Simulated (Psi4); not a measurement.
**C3H2N (SMILES C#C[C]=N) at U-revPBE/aug-cc-pVDZ**

Aim: the energy change on altering one bond length of C3H2N at U-revPBE/aug-cc-pVDZ, from 2 runs. 

Program for the calculation: Psi4 1.11.

## (1) Starting point

The species is C3H2N (6 atoms), typed as a doublet with charge 0. As SMILES, `C#C[C]=N`. The shape is that of a GFN2-xTB optimisation.

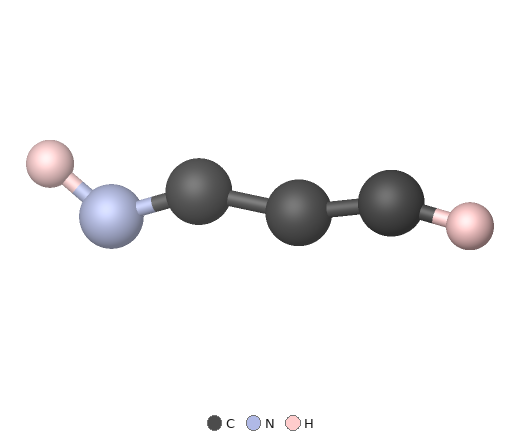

Viewed from a chosen angle; carbon dark grey, nitrogen light blue, hydrogen pink.

## (2) A single-point energy at U-revPBE/aug-cc-pVDZ

c3h2n.py reads:

```python
import psi4

psi4.set_memory('1600 MB')
psi4.set_num_threads(1)
psi4.set_output_file('psi4.out', False)

molecule = psi4.geometry("""
0 2
C      2.88922117     0.25490516    -1.82143142
C      1.06786534     0.03720871    -0.38026959
C     -1.26142998    -0.05321469     0.49563737
N     -2.80344650    -0.33026743     2.19761920
H      4.79648395     0.29579883    -2.37485662
H     -4.68869397    -0.20441167     1.88328216
units au
symmetry c1
no_reorient
no_com
""")

options = {'basis': 'aug-cc-pVDZ', 'reference': 'uks', 'puream': True, 'e_convergence': 1e-09, 'd_convergence': 1e-08, 'scf_type': 'pk', 'dft_radial_points': 99, 'dft_spherical_points': 590, 'maxiter': 200}
psi4.set_options(options)

e_tot, wfn = psi4.energy('revpbe', molecule=molecule, return_wfn=True)
psi4.oeprop(wfn, 'MULLIKEN_CHARGES', 'QUADRUPOLE', 'DIPOLE', title='REVPBE')
print(f'total energy {e_tot:.8f} hartree = {e_tot * 27.211386:.5f} eV')
```

The run is started by

```bash
python c3h2n.py
```

psi4.out, shortened:

```text
[...]
  Running in c1 symmetry.
[...]
  Nuclear repulsion =   83.780191867143145
[...]
  Multiplicity = 2
[...]
  Nalpha       = 14
  Nbeta        = 13
[...]
   @UKS iter   2:  -169.33746389543643    3.99383e-01   1.02223e-02 DIIS/ADIIS
[...]
   @UKS iter  14:  -170.10946859446486   -4.80611e-11   2.18917e-08 DIIS
[...]
   @S^2 Expected:                7.500000000E-01
[...]
 Multipole Moments:
 ------------------------------------------------------------------------------------
     Multipole            Electronic (a.u.)      Nuclear  (a.u.)        Total (a.u.)
 ------------------------------------------------------------------------------------
 L = 1.  Multiply by 2.5417464519 to convert [e a0] to [Debye]
 Dipole X            :          3.2215822           -3.3423963           -0.1208142
 Dipole Y            :          0.8401591           -0.7870898            0.0530694
 Dipole Z            :         -4.9083879            4.6553781           -0.2530098
 Magnitude           :                                                    0.2853531
 L = 2.  Multiply by 1.3450342976 to convert [e a0^2] to [Debye ang]
 Quadrupole XX       :       -177.5500958          166.4801411          -11.0699547
 Quadrupole XY       :        -13.8289946           13.9184549            0.0894603
[...]
  Mulliken Charges: (a.u.)
   Center  Symbol    Alpha    Beta     Spin     Total
       1     C     3.19123  2.63196  0.55928  0.17681
       2     C     2.45821  2.71719 -0.25898  0.82460
       3     C     3.23385  2.67132  0.56253  0.09483
       4     N     3.68161  3.56557  0.11604 -0.24719
       5     H     0.89422  0.91684 -0.02261 -0.81106
       6     H     0.54087  0.49712  0.04374 -0.03799
   Total alpha = 14.00000, Total beta = 13.00000, Total charge = -0.00000
```

Standard output:

```text
total energy -170.10946859 hartree = -4628.91441 eV
```

It took 26 s on 1 thread of Intel Xeon 6975P-C (Granite Rapids), shared host; peak memory 0.54 GiB.

## (3) The distorted shape: energy and forces at U-revPBE/aug-cc-pVDZ

c3h2n.inp reads:

```
memory 1600 MB

molecule mol {
  0 2
  C
  C 1 r2
  C 2 r3 1 a3
  N 3 r4 2 a4 1 d4
  H 1 r5 2 a5 3 d5
  H 4 r6 3 a6 2 d6

  r2 = 1.6048
  r3 = 1.317748
  a3 = 161.99512
  r4 = 1.224141
  a4 = 152.45699
  d4 = -179.95218
  r5 = 1.051133
  a5 = 157.47898
  d5 = -179.90298
  r6 = 1.013593
  a6 = 121.8354
  d6 = 179.966
  symmetry c1
}

set reference uks
set puream true
set e_convergence 1e-09
set d_convergence 1e-08
set scf_type pk
set dft_radial_points 99
set dft_spherical_points 590
set maxiter 200

e, wfn = gradient("revpbe/aug-cc-pVDZ", return_wfn=True)
oeprop(wfn, "MAYER_INDICES", "QUADRUPOLE", "MULLIKEN_CHARGES", title="REVPBE")
```

The run is started by

```bash
psi4 -i c3h2n.inp -o c3h2n.out -n 1
```

c3h2n.out, shortened:

```text
[...]
  Running in c1 symmetry.
[...]
  Nuclear repulsion =   78.317264628655536
[...]
  Multiplicity = 2
[...]
  Nalpha       = 14
  Nbeta        = 13
[...]
   @UKS iter   3:  -169.72508363232126   -4.17657e+00   5.29318e-03 ADIIS/DIIS
[...]
   @UKS iter  18:  -170.02266027002489   -1.87583e-12   2.16356e-08 DIIS
[...]
   @S^2 Observed:                8.488814129E-01
[...]
```

It took 39 s on 1 thread of Intel Xeon 6975P-C (Granite Rapids), shared host; peak memory 0.55 GiB.

## (4) What came out

Level: U-revPBE/aug-cc-pVDZ.

| quantity | value |
| --- | --- |
| first shape: total energy | -170.10947 Eh |
| first shape: dipole moment | 0.73 D |
| first shape: HOMO energy (highest over α and β) | -4.22 eV |
| first shape: LUMO energy (lowest over α and β) | -3.08 eV |
| first shape: ⟨S²⟩ | 0.759 |
| distorted shape: total energy | -170.02266 Eh |
| distorted shape: dipole moment | 0.87 D |
| distorted shape: HOMO energy (highest over α and β) | -4.97 eV |
| distorted shape: LUMO energy (lowest over α and β) | -3.93 eV |
| distorted shape: ⟨S²⟩ | 0.849 |
| distorted shape: largest force on an atom | 11.192 eV/Å |
| energy change with the C1–C2 bond stretched from 1.234 to 1.605 Å | 2.362 eV |

In words: With the C1–C2 bond stretched from 1.234 to 1.605 Å the energy rises by 2.36 eV (228 kJ/mol). The first shape isn't relaxed at this level, so the change isn't measured from a minimum. Mulliken charges (distorted shape) run from -0.63 on H5 to +0.50 on C1; in a basis this large or diffuse they mean little.
